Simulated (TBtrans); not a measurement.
# 21 atomic layers of GaAs(001), As-terminated, between Ag(100) leads: one junction, two ways to compute it

The conductance of 21 atomic layers of GaAs(001), As-terminated, between Ag(100) leads, counted for one cell of the surface net, at zero bias, for electrons of each energy, on one geometry (PBE, SIESTA), by DZP basis; SZP basis. SZ, SZP and DZP are atomic-orbital bases of growing size. To fit on one net, parts of the stack are strained in the plane by up to 2.1 %. Both spins are treated alike.

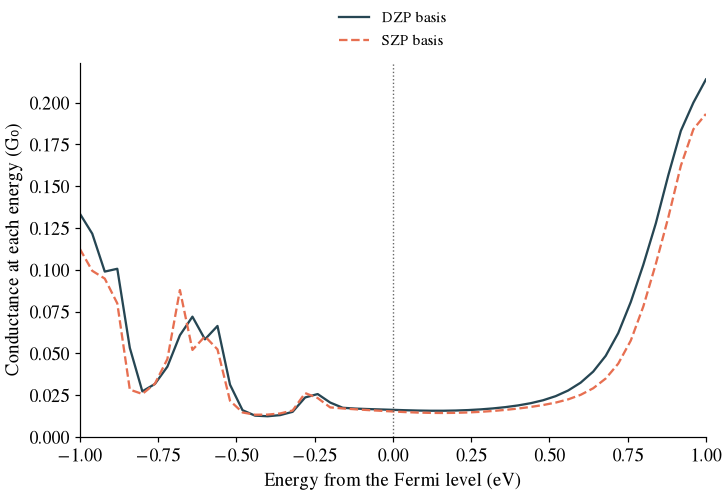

```
      run  conductance at the Fermi level (G₀ = 2e²/h)
DZP basis                                       0.0162
SZP basis                                       0.0152
```

At the Fermi level the conductances lie within 7 % of each other. The largest difference from the first one anywhere in the window is 0.027 G₀. Peaks and dips narrower than the step between energies can be missed or misdrawn. PBE makes the gap of a semiconductor too small, which as a rule lets too much through.

Wall times in the study that this comes from, which may hold more runs than are used here (TBtrans, transmission, PBE, Ga10Ag26As11, 47 atoms, k-mesh 6×6×2, transverse mesh 8×8), all on 4 MPI ranks of Arm Neoverse V2, shared host:

| basis | wall time |
| --- | --- |
| DZP | 2.6 min |
| SZP | 54 s |

Each time is that of one step. Some steps read the files of earlier runs, which need not all be listed here.
